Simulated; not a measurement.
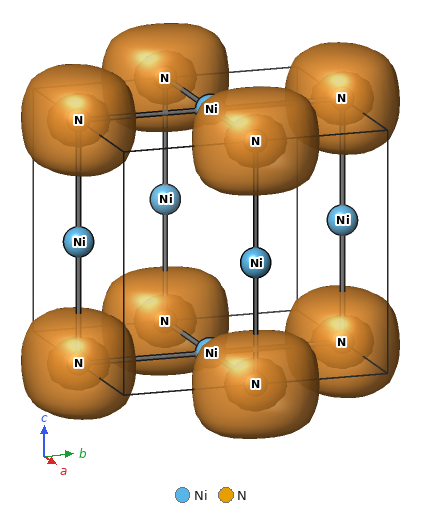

The picture shows: Ni₃N₂. Isosurface of the electron localisation function at 0.65 (orange), seen slightly off an axis. Core shells and regions of very low density are left out. Sticks mark near contacts.

Space group P4/mmm; a generated structure, not necessarily the stable one; computed without spin polarisation.

All numbers below come from DFT PBE, scalar-relativistic, plane waves, PAW.

In a PAW calculation such maps are meaningful between the atoms, not at the nuclei.

> Identify the bonds, lone pairs and shells in this picture.

The surface consists of two regions wrapped around N (the valence shell of each), counted in one cell of 5 atoms. Any copies at cell faces, edges or corners count once.

Values along the shortest contacts:
Ni–N (1.75 Å): the ELF peaks at about 0.85 in the valence shell of N, 0.5 Å from its nucleus, and is about 0.35 at the midpoint. Ni–N (1.95 Å): the ELF peaks at about 0.80 in the valence shell of N, 0.6 Å from its nucleus, and is about 0.25 at the midpoint.

Cost: the PBE single point behind this (5 atoms in its input) took 2.8 min (wall time) on one thread of Intel Xeon at 2.5 GHz (Skylake/Cascade Lake), with a peak memory of 0.51 GiB. The host was shared, so the time is rough. The program was a development build.
